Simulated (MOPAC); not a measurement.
# Ge2H6S (digermathiane) at PM3

What is the adiabatic ionisation energy of Ge2H6S (digermathiane) at PM3? 

The calculation is run with MOPAC 23.2.5.

4 further runs of the same task are left out: 4 set aside as unsound or not needed.

## 1. Starting point

Ge2H6S: 9 atoms, total charge 0, spin state singlet. SMILES: `[GeH3][S][GeH3]`. All atoms were displaced at random from a relaxed shape. The run starts from this shape.

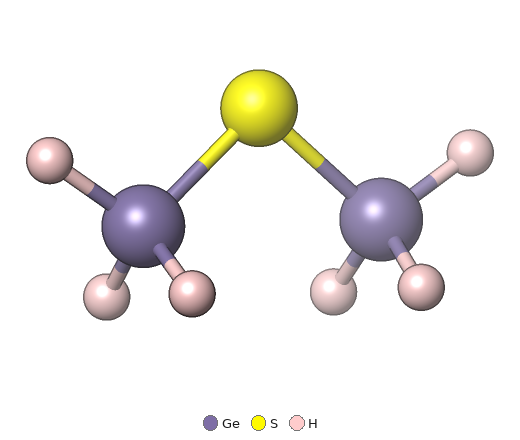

The structure, seen from a chosen angle (germanium purple, sulfur yellow, hydrogen pink).

## 2. A geometry optimisation at PM3

calc.mop reads:

```
PM3 BONDS CYCLES=300 DISP PRECISE GNORM=0.05 AUX(PRECISION=6) T=10M THREADS=1
PM3 optimise

Ge    -0.828104 +1     0.747446 +1    -1.228901 +1
S      1.261840 +1     0.672228 +1    -0.483166 +1
Ge     0.934373 +1    -0.716348 +1     1.211734 +1
H     -1.293279 +1    -0.648761 +1    -1.651846 +1
H     -0.791007 +1     1.706270 +1    -2.451074 +1
H     -1.756323 +1     1.286385 +1    -0.150220 +1
H      0.379875 +1    -2.064373 +1     0.677042 +1
H      2.295031 +1    -0.935032 +1     1.871751 +1
H     -0.063372 +1    -0.109785 +1     2.203420 +1
```

Command:

```console
$ mopac calc.mop
```

calc.out:

```text
MOPAC v23.2.5
PM3 CALCULATION RESULTS
[...]
 *  GNORM      - EXIT WHEN GRADIENT NORM DROPS BELOW 0.050
[...]
           Empirical Formula: H6 Ge2 S  =     9 atoms
      MOLECULAR POINT GROUP   :   C2v
[...]
 CYCLE:     1 TIME:   0.004 TIME LEFT: 10.00M  GRAD.:    41.041 HEAT:  40.30541
[...]
 CYCLE:    35 TIME:   0.004 TIME LEFT: 10.00M  GRAD.:     0.046 HEAT:  37.01865
[...]
     SCF FIELD WAS ACHIEVED
[...]
                              SUM =         37.01865 KCAL/MOL = FINAL HEAT OF FORMATION
          TOTAL ENERGY            =       -452.51728 EV
          ELECTRONIC ENERGY       =      -1170.13332 EV
          CORE-CORE REPULSION     =        717.61604 EV
          COSMO AREA              =        142.87 SQUARE ANGSTROMS
          COSMO VOLUME            =        139.99 CUBIC ANGSTROMS
          GRADIENT NORM           =          0.04640          =       0.01547 PER ATOM
          IONIZATION POTENTIAL    =          9.344808 EV
          HOMO LUMO ENERGIES (EV) =         -9.345 -2.281
          NO. OF FILLED LEVELS    =         10
          MOLECULAR WEIGHT        =        183.2874         POINT GROUP:  C2v
[...]
                             CARTESIAN COORDINATES
   1   Ge       -0.884987018     0.805099376    -1.325135651
   2    S        1.233109198     0.653576697    -0.474571504
   3   Ge        0.999732127    -0.769784443     1.300871388
   4    H       -1.411841821    -0.508780257    -1.848409523
   5    H       -0.806007255     1.770679486    -2.486919619
   6    H       -1.890227765     1.347251576    -0.338838157
   7    H        0.494398436    -2.137091432     0.910581585
   8    H        2.381593826    -0.935813774     1.893433645
   9    H        0.093116354    -0.232136807     2.380983862
           Empirical Formula: H6 Ge2 S  =     9 atoms
      MOLECULAR POINT GROUP   :   C2v
[...]
              NET ATOMIC CHARGES AND DIPOLE CONTRIBUTIONS
  ATOM NO.   TYPE          CHARGE      No. of ELECS.   s-Pop       p-Pop
    1         Ge           0.305878        3.6941     0.65033     3.04379
    2          S          -0.282417        6.2824     1.94644     4.33597
    3         Ge           0.305886        3.6941     0.65033     3.04378
    4          H          -0.064149        1.0641     1.06415
    5          H          -0.036314        1.0363     1.03631
    6          H          -0.064209        1.0642     1.06421
    7          H          -0.064223        1.0642     1.06422
    8          H          -0.036309        1.0363     1.03631
    9          H          -0.064143        1.0641     1.06414
 DIPOLE           X         Y         Z       TOTAL
 POINT-CHG.    -0.942    -0.508     0.371     1.133
 HYBRID        -0.700    -0.378     0.275     0.842
 SUM           -1.642    -0.887     0.646     1.975
[...]
 * JOB ENDED NORMALLY *
[...]
```

Wall time 0.08 s (1 thread of Intel Xeon Platinum 8375C at 2.90GHz (Ice Lake), shared host).

Step by step:

```
step  energy from the first frame kept (eV)  largest force (eV/Å)
   0                                 0.0000                0.8928
   2                                -0.0838                0.2835
   4                                -0.1056                0.3668
   6                                -0.1207                0.2191
   8                                -0.1277                0.1462
  10                                -0.1321                0.1169
  12                                -0.1340                0.0742
  14                                -0.1364                0.0921
  16                                -0.1389                0.0433
  18                                -0.1405                0.0550
  20                                -0.1412                0.0318
  22                                -0.1420                0.0262
  24                                -0.1423                0.0225
  26                                -0.1425                0.0095
  28                                -0.1425                0.0038
  30                                -0.1425                0.0023
  32                                -0.1425                0.0012
  34                                -0.1425                0.0010
```

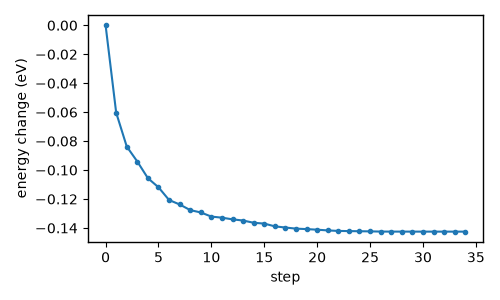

Energy along the run.

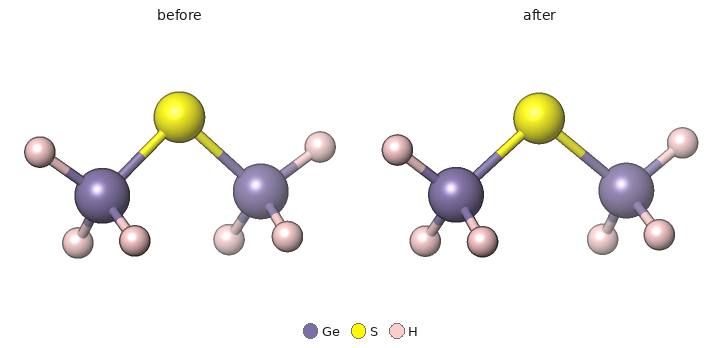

Before and after, at one scale.

After the run. Bond lengths: Ge1–S2 2.288 Å, S2–Ge3 2.287 Å, Ge1–H4 1.509 Å, Ge1–H5 1.513 Å, Ge1–H6 1.509 Å, Ge3–H7 1.509 Å, Ge3–H8 1.513 Å, Ge3–H9 1.509 Å. Some angles: Ge1–S2–Ge3 103.6°, S2–Ge1–H4 113.2°, S2–Ge1–H5 106.2°, S2–Ge1–H6 113.4°, S2–Ge3–H7 113.4°, S2–Ge3–H8 106.2°, S2–Ge3–H9 113.3°, H4–Ge1–H5 107.9°, H4–Ge1–H6 107.9°, H5–Ge1–H6 107.9°.

## 3. The doublet cation: a geometry optimisation at PM3

mol.mop reads:

```
PM3 CYCLES=300 CHARGE=1 DISP DOUBLET GNORM=0.05 UHF THREADS=1 AUX(PRECISION=6)
Ge2H6S, PM3

Ge    -0.884987 1     0.805099 1    -1.325136 1
S      1.233109 1     0.653577 1    -0.474572 1
Ge     0.999732 1    -0.769784 1     1.300871 1
H     -1.411842 1    -0.508780 1    -1.848410 1
H     -0.806007 1     1.770679 1    -2.486920 1
H     -1.890228 1     1.347252 1    -0.338838 1
H      0.494398 1    -2.137091 1     0.910582 1
H      2.381594 1    -0.935814 1     1.893434 1
H      0.093116 1    -0.232137 1     2.380984 1
```

Command:

```console
$ mopac mol.mop
```

mol.out, shortened:

```text
MOPAC v23.2.5
PM3 CALCULATION RESULTS
[...]
 *  GNORM      - EXIT WHEN GRADIENT NORM DROPS BELOW 0.050
[...]
           Empirical Formula: H6 Ge2 S  =     9 atoms
      MOLECULAR POINT GROUP   :   C2v
[...]
 CYCLE:     1 TIME:   0.000 TIME LEFT:  2.00D  GRAD.:    18.255 HEAT:  239.5470
[...]
 CYCLE:    36 TIME:   0.004 TIME LEFT:  2.00D  GRAD.:     0.044 HEAT:  238.0824
[...]
     SCF FIELD WAS ACHIEVED
[...]
                              SUM =        238.08238 KCAL/MOL = FINAL HEAT OF FORMATION
          TOTAL ENERGY            =       -443.79833 EV
          ELECTRONIC ENERGY       =      -1150.50808 EV
          CORE-CORE REPULSION     =        706.70975 EV
          COSMO AREA              =        146.06 SQUARE ANGSTROMS
          COSMO VOLUME            =        142.87 CUBIC ANGSTROMS
          GRADIENT NORM           =          0.04396          =       0.01465 PER ATOM
          IONIZATION POTENTIAL    =         15.159216 EV
          ALPHA SOMO LUMO (EV)    =        -16.232 -7.647
          BETA  SOMO LUMO (EV)    =        -15.159 -8.102
          NO. OF ALPHA ELECTRONS  =         10
          NO. OF BETA  ELECTRONS  =          9
          MOLECULAR WEIGHT        =        183.2874         POINT GROUP:  C2v
[...]
                             CARTESIAN COORDINATES
[...]
              NET ATOMIC CHARGES AND DIPOLE CONTRIBUTIONS
  ATOM NO.   TYPE          CHARGE      No. of ELECS.   s-Pop       p-Pop
    1         Ge           0.463145        3.5369     0.67894     2.85792
    2          S           0.197231        5.8028     1.92936     3.87340
    3         Ge           0.463114        3.5369     0.67890     2.85798
    4          H          -0.025336        1.0253     1.02534
    5          H          -0.009491        1.0095     1.00949
    6          H          -0.026920        1.0269     1.02692
    7          H          -0.026651        1.0267     1.02665
    8          H          -0.009478        1.0095     1.00948
    9          H          -0.025615        1.0256     1.02561
 DIPOLE           X         Y         Z       TOTAL
 POINT-CHG.     0.453     0.243    -0.180     0.545
 HYBRID        -0.377    -0.203     0.149     0.453
 SUM            0.077     0.041    -0.031     0.092
[...]
                    (S**2)  =    0.862090
[...]
 * JOB ENDED NORMALLY *
[...]
```

It took 0.08 s on 1 thread of Intel Xeon Platinum 8375C at 2.90GHz (Ice Lake), shared host.

Steps, from the record of the run:

| step | energy from the first frame kept (eV) | largest force (eV/Å) |
| --- | --- | --- |
| 0 | 0.0000 | 0.5301 |
| 2 | -0.0375 | 0.2517 |
| 4 | -0.0498 | 0.1660 |
| 6 | -0.0553 | 0.0644 |
| 8 | -0.0580 | 0.1171 |
| 10 | -0.0599 | 0.0683 |
| 12 | -0.0609 | 0.0696 |
| 14 | -0.0617 | 0.0492 |
| 16 | -0.0619 | 0.0203 |
| 18 | -0.0624 | 0.0260 |
| 20 | -0.0627 | 0.0298 |
| 22 | -0.0631 | 0.0196 |
| 24 | -0.0633 | 0.0136 |
| 26 | -0.0634 | 0.0104 |
| 28 | -0.0635 | 0.0048 |
| 30 | -0.0635 | 0.0065 |
| 32 | -0.0635 | 0.0034 |
| 34 | -0.0635 | 0.0012 |
| 35 | -0.0635 | 0.0009 |

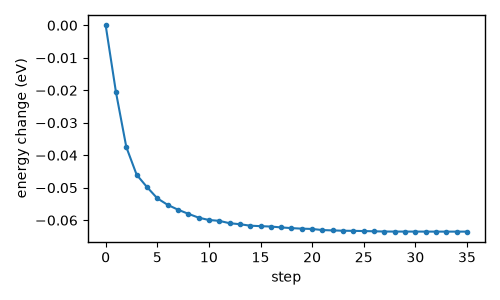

Energy along the run.

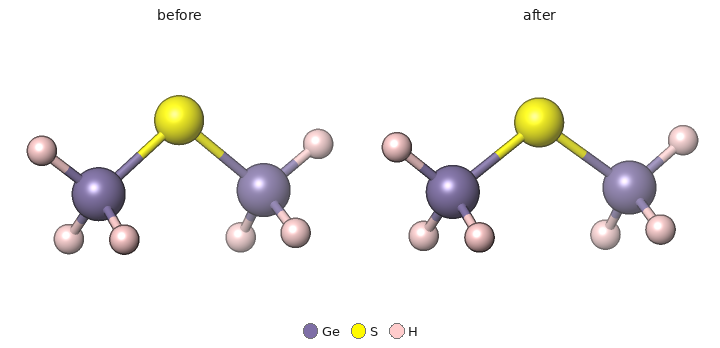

Before and after, at one scale.

After the run. Bond lengths: Ge1–S2 2.337 Å, S2–Ge3 2.337 Å, Ge1–H4 1.509 Å, Ge1–H5 1.513 Å, Ge1–H6 1.509 Å, Ge3–H7 1.509 Å, Ge3–H8 1.513 Å, Ge3–H9 1.509 Å. Some angles: Ge1–S2–Ge3 111.0°, S2–Ge1–H4 110.3°, S2–Ge1–H5 108.8°, S2–Ge1–H6 110.8°, S2–Ge3–H7 110.7°, S2–Ge3–H8 108.8°, S2–Ge3–H9 110.4°, H4–Ge1–H5 109.0°, H4–Ge1–H6 108.8°, H5–Ge1–H6 109.1°.

## 4. Outcome

Level: PM3.

| quantity | value |
| --- | --- |
| run 1, PM3: total energy at the end | -16.62970 Eh |
| run 1, PM3: dipole moment | 1.97 D |
| run 1, PM3: HOMO energy | -9.35 eV |
| run 1, PM3: LUMO energy | -2.28 eV |
| run 1, PM3: HOMO–LUMO gap | 7.06 eV |
| run 1, PM3: heat of formation | 37.0 kcal/mol |
| doublet cation: total energy at the end | -16.30929 Eh |
| doublet cation: HOMO energy (over α and β) | -15.16 eV |
| doublet cation: LUMO energy (over α and β) | -8.10 eV |
| doublet cation: heat of formation | 238.1 kcal/mol |
| doublet cation: ⟨S²⟩ | 0.862 |
| adiabatic ionisation energy (to the doublet cation, no zero-point term) | 8.719 eV |

What this shows: The adiabatic ionisation energy (to the doublet cation, no zero-point term) is 8.72 eV (841 kJ/mol). The optimisation (run 1, PM3) took 34 steps and changed the energy by -0.143 eV. ⟨S²⟩ (doublet cation) is 0.86 where a pure doublet has 0.75: the reference is spin-contaminated. The optimisation (doublet cation) took 35 steps and changed the energy by -0.064 eV.
